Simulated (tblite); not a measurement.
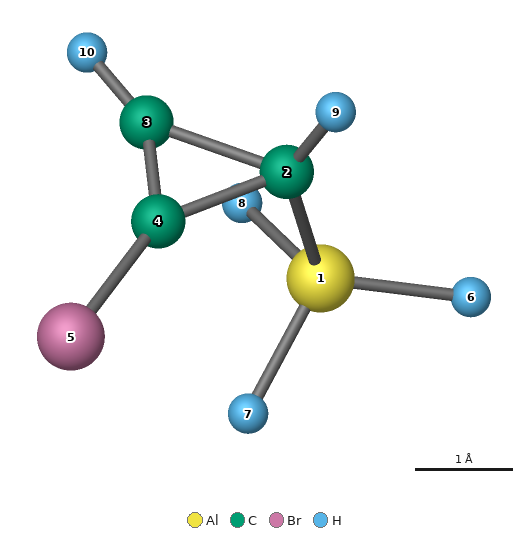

**Figure 1.** The structure as given in the input (ball-and-stick view, seen at a tilt; atoms are numbered from 1 in the order of the input). Sticks mark near contacts. Bond lengths as drawn: Al–C 2.03 Å, Al–H 1.60 to 1.62 Å, Br–C 1.86 Å, C–C 1.29 to 1.57 Å and C–H 1.06 to 1.11 Å.

# Run report: C$_{3}$H$_{5}$AlBr (charge −1), single-point calculation

System: C$_{3}$H$_{5}$AlBr, charge −1.
Method: GFN1-xTB, U-SCC, ALPB solvent chcl3 (tblite 0.8.0).

The geometry comes from this level: GFN2-xTB.

The input (script.py):
```python
# GFN1-xTB single point with ASE
import json
import numpy as np
from ase import Atoms
from tblite.ase import TBLite
from ase.units import Debye

system = Atoms(
    symbols=["Al", "C", "C", "C", "Br", "H", "H", "H", "H", "H"],
    positions=[
        [-1.448070, -0.253050, -0.258140],
        [0.111750, 0.506020, 0.796070],
        [1.226400, -0.549090, 0.460040],
        [1.221880, 0.546130, -0.220640],
        [2.131490, 1.555500, -1.496990],
        [-2.876710, 0.216040, 0.295090],
        [-1.187740, 0.226990, -1.777890],
        [-1.211090, -1.852160, -0.195650],
        [0.357360, 1.089490, 1.708040],
        [1.674720, -1.485870, 0.690060],
    ],
)
start = system.get_positions()

system.calc = TBLite(
    method="GFN1-xTB",
    charge=-1,
    multiplicity=1,
    mixer_damping=0.2,
    guess="sad",
    spin_polarization=0.5,
    solvation=("alpb", "chcl3"),
)
print(f"E: {system.get_potential_energy():.6f} eV")
print(f"Dipole: {np.linalg.norm(system.get_dipole_moment()) / Debye:.4f} D")
print("Charges:", np.round(system.get_charges(), 4))
json.dump(dict(energy=system.get_potential_energy(), forces=system.get_forces().tolist(), dipole=system.get_dipole_moment().tolist(), charges=system.get_charges().tolist(),
               symbols=system.get_chemical_symbols(), start=start.tolist(), final=system.positions.tolist()), open("results.json", "w"))
```

Launched with:
```bash
python script.py
```

Log:
```
------------------------------------------------------------
  cycle        total energy    energy error   density error
------------------------------------------------------------
      1     -14.36511072860  -1.4500388E+01   3.9322093E-01
      2     -14.38365616939  -1.8545441E-02   3.1285082E-01
      3     -14.38053217223   3.1239972E-03   5.2474698E-02
      4     -14.38941592543  -8.8837532E-03   1.5250470E-02
      5     -14.39020964400  -7.9371856E-04   8.4996471E-03
      6     -14.39038925515  -1.7961115E-04   2.2398168E-03
      7     -14.39039728793  -8.0327863E-06   6.7522115E-04
      8     -14.39039755747  -2.6953852E-07   4.6379658E-04
      9     -14.39039849258  -9.3510565E-07   3.1685231E-05
     10     -14.39039849379  -1.2120687E-09   1.9699638E-05
------------------------------------------------------------

 total:                                   0.011 sec
E: -391.582688 eV
Dipole: 6.1318 D
Charges: [ 0.0618 -0.1984 -0.0843  0.061  -0.1058 -0.2409 -0.2465 -0.2437 -0.0314
  0.0281]
```

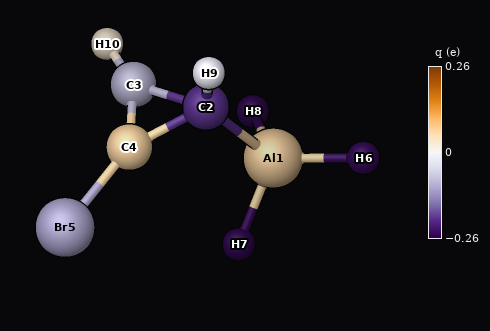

**Figure 2.** Mulliken charges, as the colour of each atom (ball-and-stick view, seen at a tilt; atoms are numbered from 1 in the order of the input). By element: Al +0.06, C −0.20 to +0.06, Br −0.11 and H −0.25 to +0.03 e.

Results in brief:

| quantity | value |
| --- | --- |
| outcome | converged |
| total energy | −14.390398 hartree |
| largest force | 0.578 eV/Å |
| hardware | 1 thread of Intel Xeon @ 2.90GHz (Ice Lake), 128 GiB of memory available, shared host |
| peak memory | 0.11 GiB |

Notes:

Settings chosen away from the usual ones: damping; guess; solvent; solvent_model; spinpol.

Timing: the tblite run behind this (10 atoms in its input) took 0.18 s of wall time on one thread of Intel Xeon Platinum 8375C (Ice Lake). The machine was shared with other jobs.
